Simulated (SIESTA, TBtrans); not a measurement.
# Green-function transport: 21 atomic layers of AlAs(001), As-terminated, between Pt(100) leads (relaxed at zero bias, lead layers held), part 3 of 3

Which level of theory is enough for the transmission of 21 atomic layers of AlAs(001), As-terminated, between Pt(100) leads (relaxed at zero bias, lead layers held)? The current runs along the third cell vector; the first and last atoms are layers of the leads.

SIESTA 5.4.2 and TBtrans 5.4.2; PBE, numerical atomic orbitals (DZP), PseudoDojo norm-conserving files converted to PSML; other levels are named step by step (the session's first sound run).

So far, conductance (G₀): step 5 (T(E) at 0 V, case PBE, DZP, periodic) 2.2e-5. Also open channels of the lead: step 5 4.06.

## (7) Transmission at zero bias, case basis SZP

This step: PBE, numerical atomic orbitals (SZP), PseudoDojo norm-conserving files converted to PSML; Hamiltonian of the periodic cell between leads' self-energies (TBtrans 5.4.2).

Contents of TBT.fdf:

```
TS.Voltage 0 eV
TBT.HS DEV.TSHS
%block TBT.k
  8 0 0 0.0
  0 8 0 0.0
  0 0 1 0.0
%endblock TBT.k
%block TBT.Contour.line
  from -1.02 eV to 1.02 eV
  delta 0.04 eV
  method mid-rule
%endblock TBT.Contour.line
TBT.T.Bulk true
TBT.DOS.Gf true
TBT.T.Eig 3
TBT.Elecs.Eta 0.0001 eV
%include DEV.fdf
```

Run with:

```sh
OMP_NUM_THREADS=1 mpirun -n 4 tbtrans TBT.fdf > szp.tbt0.out
```

The program printed:

```text
[set-up: chosen lines alone; mixer, timer, moment and ruler lines and repeats of a warning are left out throughout]
                           *  WELCOME TO TBtrans  *
reinit: Reading from file TBT.fdf
reinit: System Label: DEV
tbt: Number of transport k-points = 34
tbt: Electronic temperature (reference)             =  300.0000 K
tbt: No applied bias
tbt:           >> Electrodes <<
tbt: >> Left
tbt:   Chemical shift                               =    0.000000 eV
tbt:   Electronic temperature                       =  300.000000 K
[...]
tbt:   Electronic temperature                       =  300.000000 K
tbt:   Electrode self-energy imaginary Eta          =  0.1000E-03 eV
ts:              >> TBtrans contour <<
 Left principal cell is perfect!
 Right principal cell is perfect!
Region (31): [A]-device
  [ 9 -- 39 ]
  [ 1 -- 8 ]
  [ 9 -- 14 ]
  [ 40 -- 47 ]
  [ 33 -- 39 ]
Region (6): [TRI] device region
tbt: [memory] sum of electrode and sparse: 11.252 MB
tbt: Estimated file size of DEV.TBT.nc: 3.897 MB
[...]
Currents (ensure entire Fermi function window):
Left -> Right, V [V] / I [A]:  0.00000     V /  0.00000     A
Left -> Right, V [V] / P [W]:  0.00000     V /  0.00000     W
```

Wall time 52 s (4 MPI ranks of Arm Neoverse V2, shared host); peak memory 0.22 GiB.

This step gave:

* transmission at the Fermi level: 2.07e-5
* conductance: 2.12e-5 G₀
* conductance per area: 1.04e10 S/m²

One spin. Table of transmission by energy, zero at the Fermi level:

```tsv
energy (eV)	transmission
-1.000	2.5e-4
-0.880	1.3e-4
-0.760	8.0e-5
-0.640	5.1e-5
-0.520	3.6e-5
-0.400	2.9e-5
-0.280	2.5e-5
-0.160	2.1e-5
-0.040	2.2e-5
0.000	2.1e-5
0.040	2.1e-5
0.160	2.5e-5
0.280	5.2e-5
0.400	8.2e-5
0.520	5.8e-4
0.640	0.0191
0.760	0.00416
0.880	0.0197
0.920	0.0508
1.000	0.0768
```

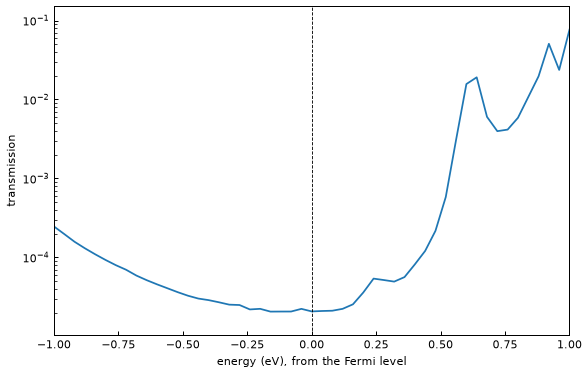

Transmission, plotted against energy.

The conductance is 2.1e-5 G0, 5.6 % under that of the case PBE, DZP, periodic. The largest eigenchannels at the Fermi level pass 2.0e-5 and 8.6e-7 (means over the transverse mesh). A single transverse k-point gives 57 % of T at the Fermi level, so the value hangs on the mesh. Per area that is a resistance of 95.9 Ω µm².

## (8) The ladder of levels

This step: transmission of one junction over levels of basis, functional and code, with cost (SIESTA post-processed).

The levels are set side by side. They share one geometry, unless a row names other leads, so they differ by the settings that each row names.

Times from shared hosts. Ladder, by row:

```tsv
level	program	T at E_F, sum over listed spins	conductance (G0)	r.m.s. of T(E) from the first row	core-minutes, all zero-bias steps
PBE, DZP, periodic	TBtrans	2.12e-5	2.25e-5	0	103.7
basis SZP	TBtrans	2.07e-5	2.12e-5	0.01096	42.53
```

1e-10 stands for smaller values and for energies where a level's lead has no channel. Transmission against energy, zero at the Fermi level:

```tsv
energy (eV)	PBE, DZP, periodic	basis SZP
-1.000	2.5e-4	2.5e-4
-0.840	1.1e-4	1.1e-4
-0.680	5.6e-5	5.9e-5
-0.520	3.4e-5	3.6e-5
-0.400	2.7e-5	2.9e-5
-0.240	2.1e-5	2.2e-5
-0.080	2.0e-5	2.1e-5
0.000	2.1e-5	2.1e-5
0.080	2.5e-5	2.1e-5
0.240	1.0e-4	5.4e-5
0.400	5.5e-4	8.2e-5
0.480	0.0159	2.2e-4
0.520	0.0155	5.8e-4
0.680	0.00483	0.00603
0.840	0.0604	0.0107
0.920	0.0748	0.0508
1.000	0.0472	0.0768
```

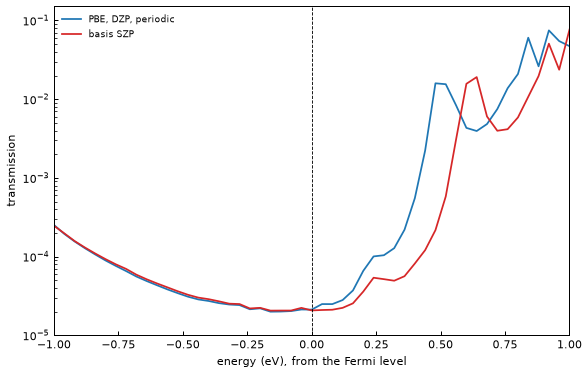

Transmission, plotted against energy.

## (9) Summary of results

```
conductance, PBE, DZP, periodic                                                      : 2.2e-5 G₀
conductance, basis SZP                                                               : 2.1e-5 G₀
largest force component left on a free atom in the relaxation shown, at its settings : 0.086 eV/Å
```

In words: The conductance is 2.2e-5 G0 by PBE, DZP, periodic and spans 2.1e-5 (basis SZP) to 2.2e-5 G0 (PBE, DZP, periodic) over the 2 levels of the ladder counted here; side tests aren't counted. So the choice hardly matters here. In the case PBE, DZP, periodic the junction passes 5.3e-4 % of what the lead's channels allow, which is tunnelling. Among rungs that give a conductance the cost spans 43 to 104 core-minutes on shared hosts, where costs within about 30 % count as alike and the number of cycles enters too; among the ladder's rungs the cheapest within 10 % of the conductance by PBE, DZP, periodic is basis SZP, a match at the Fermi level that need not hold over the whole curve. In the case PBE, DZP, periodic T(E) doesn't run one way near the Fermi level; it lies from 2.0e-5 to 2.5e-5 within 0.08 eV. The transverse mesh and the energy step were not refined, so the conductance is not shown to be converged. The barrier is strained to the lead's lattice, with one termination and registry; semilocal functionals give it too small a gap. Spin-orbit coupling is left out. Of the session's 8 records, 1 is not shown: repeated electrode runs and relaxations, cycles of the same form as earlier ones, some side tests of settings, or summaries that rest on unsound runs.

[Logs are printed without paths, hosts, clocks, repeated set-up lines and the standing remarks that a program may print on its own settings, such as how far it seeks lower states.]

[Hosts, paths, dates, database ids (printed as entryN), source tags and the programs' standing remarks are cut or masked in the printed files.]

[The hand estimate by Mott's formula is printed only where it lies within 25 % of the full integral.]
